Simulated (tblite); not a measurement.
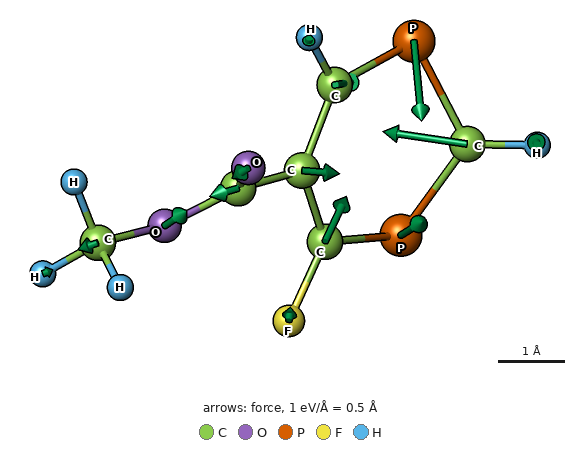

Starting geometry of C$_{6}$H$_{5}$FO$_{2}$P$_{2}$ with the computed forces as green arrows. The picture is a ball-and-stick view, seen from a free direction.

These are results of GFN2-xTB geometry optimisation, gas phase (tblite 0.8.0), not measurements. 

What follows when this structure is relaxed?

Answer. It isn't relaxed: the largest force vector, on a P atom, is 3.22 eV/Å. The final displacements follow the starting forces only in part (cosine between the two patterns 0.41). The energy falls by 155.2 kJ/mol in 55 geometry steps. An H atom moves most after the best rigid fit: 0.89 Å. Largest moves by element: H 0.89 Å, P 0.47 Å, O 0.36 Å, C 0.25 Å, F 0.08 Å. Some distances before and after: C–P 1.843 → 1.732 Å, C–P 1.825 → 1.726 Å, C–O 1.371 → 1.330 Å, C–C 1.466 → 1.502 Å. Among the angles between lasting bonds that change: P–C–P 119.2° → 132.7°, P–C–H 119.8° → 113.3°, C–C–P 124.6° → 130.0°. Among other motions, torsion angles change about C–P by about 50°, C–P by about 50°, C–P by about 25°.

The GFN2-xTB geometry optimisation behind this (16 atoms in its input) took 0.56 s of wall time on one thread of Arm Neoverse V1, with a peak memory of 0.18 GiB. The host was shared, so the time is rough.
